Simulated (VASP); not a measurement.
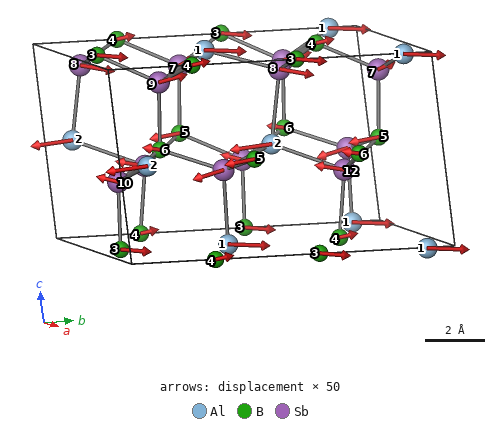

A relaxation of solid AlB$_{2}$Sb$_{3}$ (a generated structure, set up in Cc). The starting structure is drawn; red arrows show the displacements, 50 times their true length.

The picture is a ball-and-stick view of the conventional cell (2 times the calculation's cell), seen slightly off an axis. Lengths and directions refer to the drawn axes.

The run lets cell and atoms move.

The calculation used Kohn-Sham DFT of a periodic cell, PBE, VASP PAW PBE potentials, recommended (VASP 6.6.1).

Input file:
```
SYSTEM = AlB2Sb3
PREC = Accurate
ENCUT = 520
EDIFF = 1E-6
ISMEAR = 0
SIGMA = 0.1
LREAL = .False.
LASPH = .True.
NELM = 120
ALGO = Normal
ISIF = 3
LWAVE = .False.
LCHARG = .False.
GGA = PE
IBRION = 2
NSW = 90
EDIFFG = -0.01
KPAR = 4
```

Launched with:
```bash
cat potpaw_PBE.64/Al/POTCAR potpaw_PBE.64/B/POTCAR potpaw_PBE.64/Sb/POTCAR > POTCAR
mpirun -np 4 vasp_std > vasp.out
```

What happened in the run?

Over 12 geometry steps the energy falls by 0.4 meV per atom. Largest force component: 0.063 eV/Å at the start, 0.0055 eV/Å at the end. Pressure: 0.00 GPa at the start and 0.00 GPa at the end. The largest moves relative to the cell, 0.032 Å, are those of Al atoms. By element the largest moves are Al 0.032 Å, Sb 0.025 Å, B 0.023 Å. The drawn cell changes at constant volume: a 6.852 → 6.859 Å (+0.1 %), b 11.942 → 11.937 Å (0.0 %), c unchanged at 6.786 Å, β 108.5° → 108.7°. Among the contacts that change: B–Sb 2.328 → 2.334 Å, B–Sb 2.307 → 2.302 Å. The space group stays Cc (No. 9).

Cost: the PBE cell relaxation behind this (12 atoms in its input) took 9.5 min on 4 MPI ranks of Intel Xeon 6975P-C (Granite Rapids). The host was shared, so the time is rough.
